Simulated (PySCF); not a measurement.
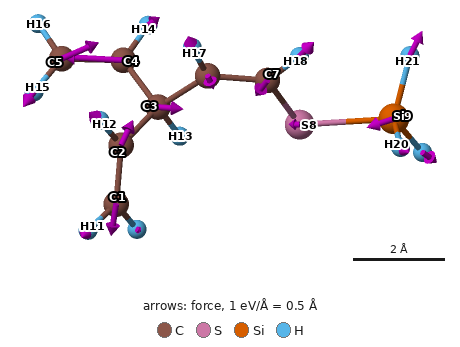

Starting geometry of C7H12SSi with the computed forces as purple arrows. A ball-and-stick model, seen at a tilt.

The start comes from GFN2-xTB. Its atoms were then displaced at random by about 0.01 Å.

All numbers below come from PBE0-D3(BJ)/def2-SVP geometry optimisation, gas phase in PySCF 2.14.0, density-fitted response routines. 

Q: Is this structure relaxed? If not, where do the atoms go?

A: It isn't relaxed: the largest force vector, on a C atom, is 2.69 eV/Å. The final displacements have little in common with the starting forces (cosine between the two patterns −0.01). After 18 geometry steps the energy has fallen by 0.283 eV. The atom that moves furthest after the best rigid fit is an H atom (1.13 Å). By element the largest moves are H 1.13 Å, S 0.74 Å, C 0.47 Å, Si 0.40 Å. Among the contacts that change: H–Si 1.434 → 1.494 Å, C–C 1.473 → 1.512 Å, H–Si 1.461 → 1.493 Å, C–H 1.064 → 1.095 Å. Among the angles between lasting bonds that change: S–Si–H 106.6° → 112.0°, H–Si–H 115.0° → 110.5°, C–C–H 118.4° → 114.4°. Among other motions, groups turn about C–S by about 40°.

Time and hardware: the PBE0-D3(BJ)/def2-SVP geometry optimisation behind this (21 atoms in its input) needed 12 min of wall time on one thread of Arm Neoverse N1, with a peak memory of 0.89 GiB. The host was shared with other jobs.
